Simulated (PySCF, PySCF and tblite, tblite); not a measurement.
# C4H7N: a scan of pyramidal angle, part 4 of 4

PySCF and tblite. Atoms count from 0. Earlier steps stand in the parts before.

## Step 21: Couplings, coordinate held at 16.5: B3LYP/pcJ-1+6-31G*

The job: settings as JSON, then the geometry in Å.

```
{"job": {"kind": "j", "xc": "B3LYP", "basis": {"default": "6-31G*", "H": "pcJ-1", "N": "pcJ-1"}, "nuclei": ["H", "N"], "every": 1, "pop": false}, "charge": 0, "multiplicity": 1}
C      2.118068     0.040061    -0.192533
C      0.994710    -0.628758    -0.442392
N     -0.248567    -0.226712    -0.094453
C     -1.036877     0.868578     0.303762
C     -1.623791    -0.338577    -0.362764
H      3.073746    -0.375286    -0.446767
H      2.107105     1.001681     0.288368
H      1.007005    -1.597194    -0.927349
H     -1.188770     1.011095     1.368993
H     -0.974969     1.795251    -0.261752
H     -2.190341    -1.050277     0.230455
H     -1.969154    -0.247503    -1.390542
```

What it wrote:

```text
coarse grid: 9752 points
cycle   1  E = -211.2893367390  dE =  7.915e-01  |g| = 4.076e-01  |ddm| = 2.990e+00
cycle   2  E = -211.2620529892  dE =  2.728e-02  |g| = 5.069e-01  |ddm| = 9.448e-01
cycle   3  E = -211.3338462362  dE = -7.179e-02  |g| = 1.060e-01  |ddm| = 5.754e-01
cycle   4  E = -211.3365824207  dE = -2.736e-03  |g| = 3.746e-02  |ddm| = 1.300e-01
cycle   5  E = -211.3368695402  dE = -2.871e-04  |g| = 1.336e-02  |ddm| = 3.443e-02
cycle   6  E = -211.3369054090  dE = -3.587e-05  |g| = 1.986e-03  |ddm| = 9.492e-03
cycle   7  E = -211.3369061160  dE = -7.070e-07  |g| = 3.641e-04  |ddm| = 1.526e-03
final grid: 93432 points
cycle   8  E = -211.3119825261  dE = -3.559e-05  |g| = 5.729e-03  |ddm| = 1.919e-02
cycle   9  E = -211.3119799392  dE =  2.587e-06  |g| = 6.659e-03  |ddm| = 1.194e-02
cycle  10  E = -211.3119910120  dE = -1.107e-05  |g| = 1.322e-03  |ddm| = 6.714e-03
cycle  11  E = -211.3119913648  dE = -3.528e-07  |g| = 3.310e-04  |ddm| = 1.208e-03
cycle  12  E = -211.3119913877  dE = -2.286e-08  |g| = 1.193e-04  |ddm| = 3.371e-04
cycle  13  E = -211.3119913912  dE = -3.456e-09  |g| = 1.323e-05  |ddm| = 1.024e-04
cycle  14  E = -211.3119913912  dE = -4.007e-11  |g| = 1.662e-06  |ddm| = 1.271e-05
converged SCF energy = -211.3119913912

Indirect spin-spin couplings (Hz)
  i      j    bonds     total        FC       PSO       DSO        SD
  2 N    5 H    3     -8.470    -8.573    -0.010     0.194    -0.081
  2 N    6 H    3     -4.121    -4.311     0.182    -0.020     0.028
  2 N    7 H    2     -5.658    -6.046     0.302     0.058     0.028
  2 N    8 H    2     -1.534    -1.444    -0.245     0.113     0.042
  2 N    9 H    2      1.011     1.110    -0.251     0.130     0.023
  2 N   10 H    2     -1.867    -1.784    -0.238     0.117     0.038
  2 N   11 H    2      0.996     1.092    -0.247     0.133     0.018
  5 H    6 H    2     -2.085    -1.456     3.019    -3.648         -
  5 H    7 H    3      9.423     9.920     0.210    -0.707         -
  5 H    8 H    5     -1.367    -0.958     0.841    -1.250         -
  5 H    9 H    5     -1.243    -0.860     0.752    -1.134         -
  5 H   10 H    5     -1.145    -0.785     0.903    -1.262         -
  5 H   11 H    5     -1.394    -1.051     0.793    -1.135         -
  6 H    7 H    3     14.221    15.775     1.796    -3.349         -
  6 H    8 H    5     -0.900    -0.923    -0.134     0.157         -
  6 H    9 H    5     -0.693    -0.842    -0.426     0.575         -
  6 H   10 H    5     -1.099    -0.783     0.946    -1.262         -
  6 H   11 H    5     -1.167    -0.868     0.788    -1.087         -
  7 H    8 H    4     -0.507    -0.061     1.480    -1.927         -
  7 H    9 H    4     -0.746    -0.289     1.343    -1.801         -
  7 H   10 H    4      0.247     0.400     0.524    -0.677         -
  7 H   11 H    4      0.178     0.263     0.326    -0.411         -
  8 H    9 H    2      1.945     2.724     2.177    -2.956         -
  8 H   10 H    3      3.388     3.563     0.375    -0.551         -
  8 H   11 H    3      0.489     1.364     2.037    -2.913         -
  9 H   10 H    3      0.521     1.396     2.036    -2.911         -
  9 H   11 H    3      3.963     4.130     0.286    -0.453         -
 10 H   11 H    2      3.162     3.947     2.196    -2.981         -
```

Run time: 21 s. Hardware: 1 thread of Arm Neoverse N1, shared host; peak memory 0.75 GiB.

Key values: HOMO -5.06 eV, LUMO 1.19 eV; dipole 1.63 D.

## Step 22: Couplings, coordinate held at 45.1: B3LYP/pcJ-1+6-31G*

The job: settings as JSON, then the geometry in Å.

```
{"job": {"kind": "j", "xc": "B3LYP", "basis": {"default": "6-31G*", "H": "pcJ-1", "N": "pcJ-1"}, "nuclei": ["H", "N"], "every": 1, "pop": false}, "charge": 0, "multiplicity": 1}
C      1.976807     0.117344    -0.271420
C      0.915517    -0.672808    -0.362301
N     -0.285745    -0.461946     0.291181
C     -0.950496     0.804558     0.366891
C     -1.556534    -0.336032    -0.362711
H      2.914002    -0.152604    -0.721179
H      1.946729     1.042667     0.277861
H      0.952880    -1.612774    -0.899607
H     -1.333055     1.076455     1.341800
H     -0.555333     1.633393    -0.211320
H     -2.369988    -0.887106     0.091381
H     -1.587576    -0.298241    -1.446731
```

What it wrote:

```text
coarse grid: 9752 points
cycle   1  E = -211.3088845785  dE =  7.170e-01  |g| = 3.813e-01  |ddm| = 2.932e+00
cycle   2  E = -211.2998042097  dE =  9.080e-03  |g| = 4.211e-01  |ddm| = 7.854e-01
cycle   3  E = -211.3473091375  dE = -4.750e-02  |g| = 8.353e-02  |ddm| = 4.386e-01
cycle   4  E = -211.3488495915  dE = -1.540e-03  |g| = 3.846e-02  |ddm| = 1.074e-01
cycle   5  E = -211.3492034483  dE = -3.539e-04  |g| = 1.072e-02  |ddm| = 3.665e-02
cycle   6  E = -211.3492236045  dE = -2.016e-05  |g| = 3.601e-03  |ddm| = 8.584e-03
cycle   7  E = -211.3492261075  dE = -2.503e-06  |g| = 3.150e-04  |ddm| = 2.602e-03
final grid: 93432 points
cycle   8  E = -211.3244727887  dE = -3.956e-05  |g| = 5.913e-03  |ddm| = 1.909e-02
cycle   9  E = -211.3244708322  dE =  1.957e-06  |g| = 6.570e-03  |ddm| = 1.149e-02
cycle  10  E = -211.3244819632  dE = -1.113e-05  |g| = 1.027e-03  |ddm| = 6.296e-03
cycle  11  E = -211.3244821638  dE = -2.006e-07  |g| = 3.761e-04  |ddm| = 1.029e-03
cycle  12  E = -211.3244821954  dE = -3.161e-08  |g| = 8.792e-05  |ddm| = 3.454e-04
cycle  13  E = -211.3244821972  dE = -1.797e-09  |g| = 2.076e-05  |ddm| = 8.528e-05
cycle  14  E = -211.3244821973  dE = -9.652e-11  |g| = 3.656e-06  |ddm| = 1.839e-05
converged SCF energy = -211.3244821973

Indirect spin-spin couplings (Hz)
  i      j    bonds     total        FC       PSO       DSO        SD
  2 N    5 H    3     -4.666    -4.775    -0.011     0.200    -0.080
  2 N    6 H    3     -2.369    -2.577     0.150    -0.006     0.065
  2 N    7 H    2     -7.439    -7.756     0.224     0.068     0.024
  2 N    8 H    2     -5.201    -5.102    -0.263     0.103     0.060
  2 N    9 H    2      0.757     0.876    -0.285     0.140     0.027
  2 N   10 H    2     -6.280    -6.186    -0.262     0.104     0.063
  2 N   11 H    2      0.624     0.733    -0.285     0.146     0.029
  5 H    6 H    2     -2.163    -1.489     2.899    -3.573         -
  5 H    7 H    3      8.918     9.442     0.191    -0.714         -
  5 H    8 H    5     -0.590    -0.116     0.985    -1.459         -
  5 H    9 H    5     -0.414    -0.067     0.608    -0.955         -
  5 H   10 H    5      0.338     0.748     1.041    -1.451         -
  5 H   11 H    5     -0.246     0.061     0.614    -0.921         -
  6 H    7 H    3     14.301    15.890     1.746    -3.335         -
  6 H    8 H    5     -0.256    -0.188     0.042    -0.110         -
  6 H    9 H    5      0.307    -0.145    -1.114     1.566         -
  6 H   11 H    5     -0.245     0.048     0.643    -0.936         -
  7 H    8 H    4     -0.231     0.255     1.674    -2.161         -
  7 H    9 H    4     -1.384    -0.900     1.173    -1.656         -
  7 H   10 H    4     -0.217     0.030     0.805    -1.053         -
  7 H   11 H    4     -0.174    -0.272    -0.108     0.206         -
  8 H    9 H    2      0.014     0.805     2.178    -2.969         -
  8 H   10 H    3      5.061     5.227     0.413    -0.579         -
  8 H   11 H    3      2.325     3.240     2.034    -2.949         -
  9 H   10 H    3      2.383     3.296     2.027    -2.941         -
  9 H   11 H    3      6.670     6.803     0.221    -0.354         -
 10 H   11 H    2      0.995     1.797     2.224    -3.026         -
```

It took 21 s on 1 thread of Arm Neoverse N1, shared host; peak memory 0.75 GiB.

In short: HOMO -5.69 eV, LUMO 0.85 eV; dipole 1.38 D.

## Step 23: The scan in numbers

The job: settings as JSON, then the geometry in Å.

```
{"job": {"smiles": "C=CN1CC1", "charge": 0, "mult": 1, "motion": "pyramidal angle", "what": "nitrogen in a small ring", "atoms": [2], "drives": [{"terms": [["t", [4, 1, 3, 2], 0.3333333333333333], ["t", [1, 3, 4, 2], 0.3333333333333333], ["t", [3, 4, 1, 2], 0.3333333333333333]], "values": [-1.3, -1, -0.7, -0.35, 0, 0.35, 0.7, 1, 1.3], "scaled": true}], "study": "scan", "seed": 177, "jobs": [{"kind": "nmr", "xc": "PBE0", "basis": "pcSseg-1", "solvent": "dichloromethane", "every": 1}, {"kind": "j", "xc": "B3LYP", "basis": {"default": "6-31G*", "H": "pcJ-1", "N": "pcJ-1"}, "nuclei": ["H", "N"], "every": 1}], "xc": "PBE0", "basis": "pcSseg-1", "kind": "scan"}, "charge": 0, "multiplicity": 1}
C      1.974146     0.114393    -0.268228
C      0.912257    -0.675115    -0.358499
N     -0.289144    -0.462200     0.293864
C     -0.952970     0.804968     0.364826
C     -1.558128    -0.337464    -0.363206
H      2.910432    -0.156038    -0.719774
H      1.944196     1.039961     0.280718
H      0.948837    -1.615005    -0.896012
H     -1.338009     1.080539     1.337492
H     -0.555639     1.631417    -0.215475
H     -2.373046    -0.887572     0.089140
H     -1.586460    -0.300958    -1.447320
```

What it wrote:

```text
coordinate    xTB      DFT (kcal/mol)
   -52.70    3.084    1.755
   -45.10    0.005    0.037
   -32.90    2.188    3.819
   -16.50    5.187    7.687
     0.00    6.137    8.822
    16.50    5.189    7.684
    32.90    2.191    3.786
    45.10    0.000    0.000
    52.70    3.076    1.701
```

Shieldings (ppm) of atoms that vary much, hydrogens weighed ten times:

```
coordinate (°)  DFT energy (kcal/mol)     C0    C1     N2     C3     H5
         -52.7                   1.75   81.4  23.6  211.2  151.1  26.84
         -45.1                   0.04   89.9  32.8  202.2  159.0  27.19
         -32.9                   3.82  101.4  41.3  196.2  163.9  27.68
         -16.5                   7.69  109.8  46.6  194.1  165.7  28.05
           0.0                   8.82  112.2  48.0  193.7  166.1  28.14
          16.5                   7.68  109.9  46.6  194.1  165.6  28.05
          32.9                   3.79  101.5  41.3  196.3  163.9  27.68
          45.1                   0.00   90.1  32.9  202.2  159.2  27.20
          52.7                   1.70   81.6  23.7  211.2  151.4  26.84
```

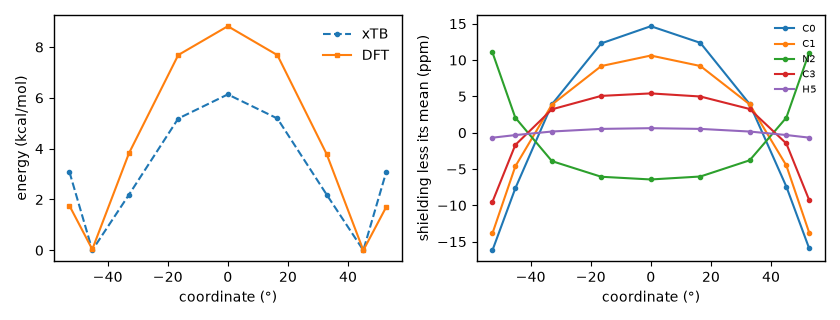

Energy and shieldings along the coordinate.

Couplings (Hz) that vary most:

```
coordinate (°)  N2–H10  N2–H11  N2–H9  N2–H8  N2–H5  H9–H11
         -52.7     0.1    -6.9   -5.7    0.3   -3.8     6.3
         -45.1     0.6    -6.3   -5.2    0.7   -4.7     5.1
         -32.9     1.2    -4.4   -3.6    1.2   -6.6     3.9
         -16.5     1.0    -1.9   -1.5    1.0   -8.5     3.3
           0.0    -0.1    -0.1    0.0    0.0   -9.1     3.4
          16.5    -1.9     1.0    1.0   -1.5   -8.5     4.0
          32.9    -4.4     1.2    1.2   -3.6   -6.5     5.2
          45.1    -6.3     0.6    0.8   -5.2   -4.7     6.7
          52.7    -6.8     0.1    0.3   -5.7   -3.8     7.8
```

## Step 24: Summary of results

What follows sums up all 4 parts.

| quantity | value |
| --- | --- |
| energy range along the scan | DFT 8.82, xTB 6.14 kcal/mol |
| range of σ(C0) | 81.4 to 112.2 ppm |

What this shows: The coupling N2–H10 swings from -6.8 to 1.2 Hz along the coordinate. The DFT energy changes by 8.82 kcal/mol over the points computed, against kT of 0.59 kcal/mol at 298 K.
